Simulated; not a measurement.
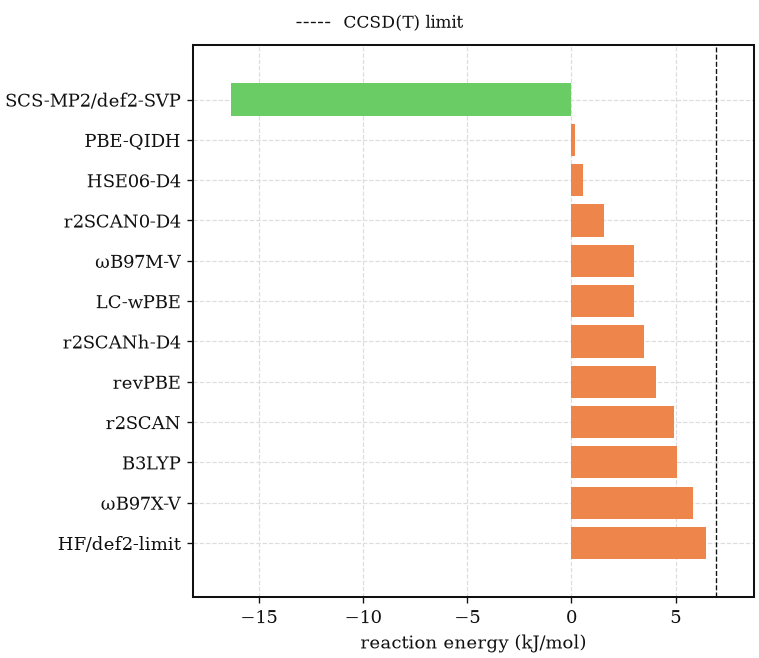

Electronic reaction energy of SbClF₂ ([F][Sb]([F])[Cl]) + CH₅BOSi ([SiH3]B1CO1) → SiSbH₃F₂ ([F][Sb]([F])[SiH3]) + CH₂BClO (ClB1CO1) (SMILES in brackets) at several levels (functionals in def2-TZVPP unless a basis is named), isolated molecules at PBE0-D4 triple-zeta geometries, minima by their frequencies, no zero-point or thermal terms. The line is frozen-core CCSD(T) at the basis limit (MP2 extrapolated from triple and quadruple zeta, plus CCSD(T) less MP2 in a smaller set). PBE-QIDH holds a correlation term that converges slowly with the basis, so part of the distance to the limit is basis error. No dispersion term is added to PBE-QIDH, LC-wPBE, revPBE, r2SCAN and B3LYP. The distance of SCS-MP2/def2-SVP to the limit includes basis error. Core potentials past Kr. The limit lies 5.9 kJ/mol from CCSD(T)/def2-TZVPP, so the line itself is uncertain by a part of that.

### Which level comes closest to the line (CCSD(T) limit), and which misses most?

Closest HF/def2-limit (6.5 kJ/mol), against 6.9 kJ/mol; farthest SCS-MP2/def2-SVP (−16.3 kJ/mol).

### Give the values.

```csv
level,kJ/mol,less CCSD(T) limit
SCS-MP2/def2-SVP,−16.3,−23.2
PBE-QIDH,0.2,−6.8
HSE06-D4,0.5,−6.4
r2SCAN0-D4,1.6,−5.4
ωB97M-V,3.0,−3.9
LC-wPBE,3.0,−3.9
r2SCANh-D4,3.5,−3.5
revPBE,4.1,−2.8
r2SCAN,4.9,−2.0
B3LYP,5.0,−1.9
ωB97X-V,5.8,−1.1
HF/def2-limit,6.5,−0.5
CCSD(T) limit,6.9,0.0
```

Caveats: outer-core shells are correlated without core-valence functions, which makes the correlated values less sure; spin-orbit coupling is left out, and with Sb it can shift these values.
